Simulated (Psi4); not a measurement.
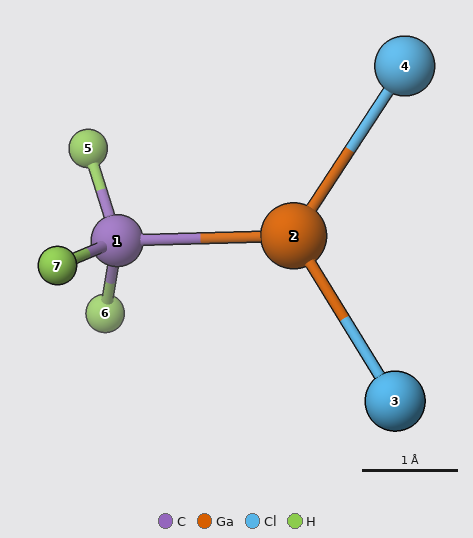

*The input geometry (ball-and-stick view, seen at a tilt; atoms are numbered from 1 in the order of the input). Sticks mark near contacts.*

Bond lengths as drawn: Cl–Ga 2.14 Å, C–Ga 1.94 Å and C–H 1.09 Å.

# Run report: CH3Cl2Ga, single-point calculation

- system: CH3Cl2Ga, SMILES [CH3][Ga]([Cl])[Cl]
- method: MP2/def2-QZVPP, RHF (Psi4 1.11)

The geometry was optimised with PBE0/def2-TZVP.

Input (input.in):
```
memory 4400 mb

molecule m {
  0 1
  C
  Ga 1 r2
  Cl 2 r3 1 a3
  Cl 2 r4 1 a4 3 d4
  H 1 r5 2 a5 4 d5
  H 1 r6 5 a6 2 d6
  H 1 r7 5 a7 6 d7

  r2 = 1.943204
  r3 = 2.137292
  a3 = 122.8841
  r4 = 2.137178
  a4 = 123.62247
  d4 = -179.7642
  r5 = 1.089022
  a5 = 110.46069
  d5 = 7.12092
  r6 = 1.090815
  a6 = 109.9413
  d6 = -121.00908
  r7 = 1.091533
  a7 = 109.48547
  d7 = -118.73852
  units angstrom
  symmetry c1
}

set {
  basis           def2-QZVPP
  scf_type        df
  num_frozen_docc 20
}

energy_value = energy('mp2')
```

Command:
```bash
psi4 -i input.in -o input.out -n 2
```

What the program printed:
```
Psi4 1.11 release

   => Loading Basis Set <=

    Name: DEF2-QZVPP
    Role: ORBITAL
    Keyword: BASIS

         ---------------------------------------------------------
                                   SCF
                              RHF Reference
                        2 Threads,   4196 MiB Core
         ---------------------------------------------------------

  ==> Geometry <==

    Molecular point group: c1
    Full point group: C1

    Geometry (in Angstrom), charge = 0, multiplicity = 1:

       Center              X                  Y                   Z               Mass
    ------------   -----------------  -----------------  -----------------  -----------------
         C            0.001757085759     0.003678355335    -2.278868453634    12.000000000000
         GA           0.001757085759     0.003678355335    -0.335664453634    68.925573500000
         CL           0.001757085759    -1.791156559576     0.824759917656    34.968852682000
         CL          -0.005566965353     1.783300274325     0.847729811777    34.968852682000
         H            0.124071803498     1.016638384329    -2.659552057127     1.007825032230
         H            0.810363274597    -0.631056775818    -2.643758449220     1.007825032230
         H           -0.943331517611    -0.408351169408    -2.637314394622     1.007825032230

  Running in c1 symmetry.

  Rotational constants: A =      0.11893  B =      0.07440  C =      0.04616 [cm^-1]
  Rotational constants: A =   3565.39004  B =   2230.30965  C =   1383.86904 [MHz]
  Nuclear repulsion =  427.018315367886373

  Charge       = 0
  Multiplicity = 1
  Electrons    = 74
  Nalpha       = 37
  Nbeta        = 37

  ==> Algorithm <==

  SCF Algorithm Type is DF.
  DIIS enabled.
  MOM disabled.
  Fractional occupation disabled.
  Guess Type is SAD.
  Energy threshold   = 1.00e-08
  Density threshold  = 1.00e-08
  Integral threshold = 1.00e-12

  ==> Primary Basis <==

  Basis Set: DEF2-QZVPP
    Blend: DEF2-QZVPP
    Number of shells: 118
    Number of basis functions: 376
    Number of Cartesian functions: 460
    Spherical Harmonics?: true
    Max angular momentum: 4

   => Loading Basis Set <=

    Name: (DEF2-QZVPP AUX)
    Role: JKFIT
    Keyword: DF_BASIS_SCF

  ==> Integral Setup <==

  DFHelper Memory: AOs need 0.655 GiB; user supplied 3.073 GiB.
  SCF_SUBTYPE=INCORE selected. In-core MEM_DF algorithm will be used.
  Using in-core AOs.

  ==> MemDFJK: Density-Fitted J/K Matrices <==

    J tasked:                   Yes
    K tasked:                   Yes
    wK tasked:                   No
    Memory [MiB]:              3147
    Algorithm:                 Core
    Schwarz Cutoff:           1E-12
    Mask sparsity (%):      10.3059
    Fitting Condition:        1E-10

   => Auxiliary Basis Set <=

  Basis Set: (DEF2-QZVPP AUX)
    Blend: DEF2-UNIVERSAL-JKFIT
    Number of shells: 179
    Number of basis functions: 651
    Number of Cartesian functions: 830
    Spherical Harmonics?: true
    Max angular momentum: 5

  Minimum eigenvalue in the overlap matrix is 1.2071837777E-04.
  Reciprocal condition number of the overlap matrix is 1.3406446786E-05.
    Using symmetric orthogonalization.

  ==> Pre-Iterations <==

  SCF Guess: Superposition of Atomic Densities via on-the-fly atomic UHF (no occupation information).

   -------------------------
    Irrep   Nso     Nmo
   -------------------------
     A        376     376
   -------------------------
    Total     376     376
   -------------------------

  ==> Iterations <==

                           Total Energy        Delta E     RMS |[F,P]|

   @DF-RHF iter SAD: -2877.67102527747738   -2.87767e+03   0.00000e+00
   @DF-RHF iter   1: -2880.32852994411178   -2.65750e+00   9.09825e-03 DIIS/ADIIS
   @DF-RHF iter   2: -2879.50289480554602    8.25635e-01   1.19156e-02 DIIS/ADIIS
   @DF-RHF iter   3: -2882.09516862603641   -2.59227e+00   3.75639e-04 DIIS/ADIIS
   @DF-RHF iter   4: -2882.10407171612087   -8.90309e-03   9.90855e-05 DIIS
   @DF-RHF iter   5: -2882.10488911255879   -8.17396e-04   3.45031e-05 DIIS
   @DF-RHF iter   6: -2882.10499973275273   -1.10620e-04   8.73701e-06 DIIS
   @DF-RHF iter   7: -2882.10501103472325   -1.13020e-05   1.65266e-06 DIIS
   @DF-RHF iter   8: -2882.10501155566089   -5.20938e-07   5.59133e-07 DIIS
   @DF-RHF iter   9: -2882.10501159769728   -4.20364e-08   1.40020e-07 DIIS
   @DF-RHF iter  10: -2882.10501160077774   -3.08046e-09   4.52283e-08 DIIS
   @DF-RHF iter  11: -2882.10501160112335   -3.45608e-10   1.29750e-08 DIIS
   @DF-RHF iter  12: -2882.10501160114427   -2.09184e-11   3.58247e-09 DIIS
  Energy and wave function converged.

  ==> Post-Iterations <==

    Orbital Energies [Eh]
    ---------------------

    Doubly Occupied:

       1A   -378.863695     2A   -104.821549     3A   -104.821317
       4A    -48.212922     5A    -42.542490     6A    -42.539624
       7A    -42.538491     8A    -11.238439     9A    -10.547768
      10A    -10.547541    11A     -8.014504    12A     -8.014278
      13A     -8.013584    14A     -8.013457    15A     -8.013357
      16A     -8.013233    17A     -6.443832    18A     -4.539980
      19A     -4.535443    20A     -4.533287    21A     -1.257101
      22A     -1.253582    23A     -1.252065    24A     -1.248774
      25A     -1.248144    26A     -1.079259    27A     -1.060576
      28A     -0.955592    29A     -0.599193    30A     -0.585024
      31A     -0.580316    32A     -0.501063    33A     -0.494277
      34A     -0.475997    35A     -0.458009    36A     -0.449724
      37A     -0.434944

    Virtual:

      38A      0.056072    39A      0.063889    40A      0.109598
      41A      0.114564    42A      0.136348    43A      0.159259
      44A      0.171145    45A      0.182307    46A      0.192136
      47A      0.215552    48A      0.216939    49A      0.241170
      50A      0.248032    51A      0.261959    52A      0.265583
      53A      0.290610    54A      0.306662    55A      0.309808
      56A      0.348803    57A      0.351702    58A      0.359689
      59A      0.371585    60A      0.387131    61A      0.432426
      62A      0.438504    63A      0.454339    64A      0.479444
      65A      0.503140    66A      0.517278    67A      0.538257
      68A      0.544879    69A      0.571628    70A      0.588093
      71A      0.612220    72A      0.614830    73A      0.635872
      74A      0.641772    75A      0.655122    76A      0.671197
      77A      0.719396    78A      0.728233    79A      0.738945
      80A      0.740474    81A      0.756699    82A      0.769767
      83A      0.780060    84A      0.811651    85A      0.820536
      86A      0.842874    87A      0.887207    88A      0.906512
      89A      0.914343    90A      0.928667    91A      0.934765
      92A      0.966202    93A      0.979079    94A      0.980674
      95A      0.984973    96A      1.010307    97A      1.034728
      98A      1.050983    99A      1.123930   100A      1.134329
     101A      1.159149   102A      1.177458   103A      1.201648
     104A      1.216839   105A      1.234483   106A      1.269677
     107A      1.293002   108A      1.348579   109A      1.361836
     110A      1.364632   111A      1.368834   112A      1.394368
     113A      1.398547   114A      1.412339   115A      1.442007
     116A      1.447287   117A      1.454525   118A      1.463964
     119A      1.503437   120A      1.507179   121A      1.517942
     122A      1.524357   123A      1.537219   124A      1.567480
     125A      1.575630   126A      1.595651   127A      1.611857
     128A      1.618455   129A      1.626102   130A      1.659980
     131A      1.672625   132A      1.694537   133A      1.718407
     134A      1.744590   135A      1.777183   136A      1.781025
     137A      1.846469   138A      1.873363   139A      1.887671
     140A      1.928277   141A      1.944066   142A      1.971967
     143A      1.975086   144A      1.989214   145A      2.010396
     146A      2.056323   147A      2.062052   148A      2.132784
     149A      2.139047   150A      2.151583   151A      2.179436
     152A      2.187257   153A      2.194619   154A      2.224529
     155A      2.244892   156A      2.282372   157A      2.299222
     158A      2.312237   159A      2.335372   160A      2.356737
     161A      2.392013   162A      2.402985   163A      2.416004
     164A      2.444443   165A      2.452296   166A      2.464826
     167A      2.486985   168A      2.494731   169A      2.547875
     170A      2.556333   171A      2.579132   172A      2.587978
     173A      2.609144   174A      2.675502   175A      2.685247
     176A      2.777684   177A      2.782527   178A      2.853365
     179A      2.880750   180A      2.889688   181A      2.913374
     182A      2.993041   183A      3.011566   184A      3.104796
     185A      3.145810   186A      3.177516   187A      3.193275
     188A      3.221264   189A      3.266449   190A      3.320163
     191A      3.334139   192A      3.342118   193A      3.485109
     194A      3.501346   195A      3.508936   196A      3.565398
     197A      3.592116   198A      3.610609   199A      3.640343
     200A      3.647889   201A      3.650863   202A      3.685011
     203A      3.691363   204A      3.774582   205A      3.787603
     206A      3.789828   207A      3.801020   208A      3.828970
     209A      3.836121   210A      3.875775   211A      3.913559
     212A      3.936147   213A      3.969233   214A      3.969510
     215A      3.969939   216A      3.970656   217A      3.979671
     218A      3.985414   219A      4.004993   220A      4.022583
     221A      4.059983   222A      4.081035   223A      4.091110
     224A      4.108622   225A      4.137490   226A      4.155457
     227A      4.164577   228A      4.216189   229A      4.237052
     230A      4.252034   231A      4.273608   232A      4.317112
     233A      4.322971   234A      4.339189   235A      4.350997
     236A      4.361719   237A      4.363947   238A      4.365237
     239A      4.381746   240A      4.419442   241A      4.460491
     242A      4.477001   243A      4.515540   244A      4.542132
     245A      4.551761   246A      4.591246   247A      4.613309
     248A      4.665658   249A      4.690715   250A      4.819477
     251A      4.901217   252A      5.040542   253A      5.060754
     254A      5.139252   255A      5.236604   256A      5.474660
     257A      5.575589   258A      5.627650   259A      5.739234
     260A      5.850074   261A      5.961662   262A      6.035518
     263A      6.050913   264A      6.096063   265A      6.161780
     266A      6.184449   267A      6.200841   268A      6.241912
     269A      6.320902   270A      6.351650   271A      6.458920
     272A      6.479458   273A      6.505582   274A      6.565651
     275A      6.622017   276A      6.667197   277A      6.682576
     278A      6.714644   279A      6.739733   280A      6.774367
     281A      6.817521   282A      6.837258   283A      6.887361
     284A      6.921174   285A      6.961696   286A      7.059552
     287A      7.071400   288A      7.074713   289A      7.243272
     290A      7.266173   291A      7.342054   292A      7.379902
     293A      7.489103   294A      7.692018   295A      7.717257
     296A      7.753324   297A      7.759258   298A      7.794487
     299A      7.807670   300A      7.903412   301A      7.971198
     302A      7.991879   303A      8.015273   304A      8.062545
     305A      8.080268   306A      8.112119   307A      8.162793
     308A      8.188571   309A      8.434892   310A      8.658104
     311A      8.663773   312A      8.672603   313A      8.677033
     314A      8.701817   315A      8.720688   316A      8.745400
     317A      8.763064   318A      8.801766   319A      8.964024
     320A      9.001084   321A      9.013796   322A      9.169945
     323A      9.176365   324A      9.221368   325A      9.274300
     326A      9.319322   327A     10.105427   328A     10.139939
     329A     10.184029   330A     10.192888   331A     10.265047
     332A     10.457642   333A     10.627665   334A     10.668106
     335A     10.919499   336A     11.320957   337A     11.329225
     338A     11.335721   339A     11.349779   340A     11.431572
     341A     11.439774   342A     11.470070   343A     11.498703
     344A     11.598112   345A     11.615495   346A     12.177286
     347A     12.281518   348A     13.445336   349A     17.264313
     350A     22.497680   351A     22.502312   352A     22.532286
     353A     22.538809   354A     22.559054   355A     22.637065
     356A     22.746314   357A     29.629187   358A     29.674603
     359A     29.803511   360A     43.298967   361A     43.300982
     362A     43.308086   363A     43.309915   364A     43.360054
     365A     43.365643   366A     56.151081   367A    100.059897
     368A    100.123201   369A    150.345425   370A    180.974855
     371A    183.515802   372A    184.303639   373A    186.069280
     374A    530.176211   375A    530.277796   376A   1135.388820

    Final Occupation by Irrep:
              A
    DOCC [    37 ]
    NA   [    37 ]
    NB   [    37 ]

  @DF-RHF Final Energy: -2882.10501160114427

   => Energetics <=

    Nuclear Repulsion Energy =            427.0183153678863732
    One-Electron Energy =               -4860.7617935926318751
    Two-Electron Energy =                1551.6384666236012890
    Total Energy =                      -2882.1050116011442697

Computation Completed

Properties will be evaluated at   0.000000,   0.000000,   0.000000 [a0]

Properties computed using the SCF density matrix

 Multipole Moments:

 ------------------------------------------------------------------------------------
     Multipole            Electronic (a.u.)      Nuclear  (a.u.)        Total (a.u.)
 ------------------------------------------------------------------------------------

 L = 1.  Multiply by 2.5417464519 to convert [e a0] to [Debye]
 Dipole X            :          0.0188687           -0.0163503            0.0025184
 Dipole Y            :          0.0437223           -0.0382240            0.0054983
 Dipole Z            :          5.6380263           -6.7786522           -1.1406259
 Magnitude           :                                                    1.1406420

 ------------------------------------------------------------------------------------

	total time  =          9 seconds =       0.15 minutes

  //>>>>>>>>>>>>>>>>>>>>>>>>>>>>>>>>>>>//
  //               DFMP2               //
  //<<<<<<<<<<<<<<<<<<<<<<<<<<<<<<<<<<<//

   => Loading Basis Set <=

    Name: (DEF2-QZVPP AUX)
    Role: RIFIT
    Keyword: DF_BASIS_MP2

	 --------------------------------------------------------
	                          DF-MP2
	      2nd-Order Density-Fitted Moller-Plesset Theory
	              RMP2 Wavefunction,   2 Threads

	 --------------------------------------------------------

   => Auxiliary Basis Set <=

  Basis Set: (DEF2-QZVPP AUX)
    Blend: DEF2-QZVPP-RI
    Number of shells: 221
    Number of basis functions: 941
    Number of Cartesian functions: 1291
    Spherical Harmonics?: true
    Max angular momentum: 6

	 --------------------------------------------------------
	                 NBF =   376, NAUX =   941
	 --------------------------------------------------------
	   CLASS    FOCC     OCC    AOCC    AVIR     VIR    FVIR
	   PAIRS      20      37      17     339     339       0
	 --------------------------------------------------------

	-----------------------------------------------------------
	 ==================> DF-MP2 Energies <====================
	-----------------------------------------------------------
	 Reference Energy          =   -2882.1050116011442697 [Eh]
	 Singles Energy            =      -0.0000000000000000 [Eh]
	 Same-Spin Energy          =      -0.3052777580050793 [Eh]
	 Opposite-Spin Energy      =      -0.7656821000267359 [Eh]
	 Correlation Energy        =      -1.0709598580318151 [Eh]
	 Total Energy              =   -2883.1759714591762531 [Eh]
	-----------------------------------------------------------
	 ================> DF-SCS-MP2 Energies <==================
	-----------------------------------------------------------
	 SCS Same-Spin Scale       =       0.3333333333333333 [-]
	 SCS Opposite-Spin Scale   =       1.2000000000000000 [-]
	 SCS Same-Spin Energy      =      -0.1017592526683598 [Eh]
	 SCS Opposite-Spin Energy  =      -0.9188185200320830 [Eh]
	 SCS Correlation Energy    =      -1.0205777727004428 [Eh]
	 SCS Total Energy          =   -2883.1255893738448322 [Eh]
	-----------------------------------------------------------

	total time  =          5 seconds =       0.08 minutes

    Psi4 run time: 0:00:13.48
```

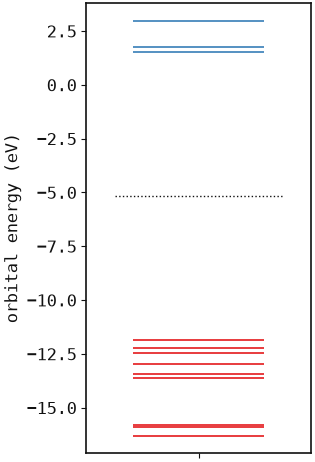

*Orbital energies near the frontier (SCF reference); the dotted line parts filled from empty levels, and levels within 0.02 eV of each other stand side by side.*

Highest filled −11.84 eV, lowest empty 1.53 eV, 13.37 eV apart.

Key numbers:

```json
{"quantity": "outcome", "value": "converged"}
{"quantity": "total energy", "value": "−2883.175971 hartree"}
{"quantity": "SCF energy", "value": "−2882.105012 hartree"}
{"quantity": "MP2 energy", "value": "−2883.175971 hartree"}
{"quantity": "correlation energy", "value": "−1.070960 hartree"}
{"quantity": "basis functions", "value": "376"}
{"quantity": "HOMO of the SCF reference", "value": "−11.84 eV"}
{"quantity": "LUMO of the SCF reference", "value": "1.53 eV"}
{"quantity": "hardware", "value": "2 threads of Intel Xeon (Sapphire Rapids), 32 GiB of memory available, shared host"}
{"quantity": "wall time", "value": "15 s (CPU time 33 s)"}
{"quantity": "peak memory", "value": "1.4 GiB"}
```
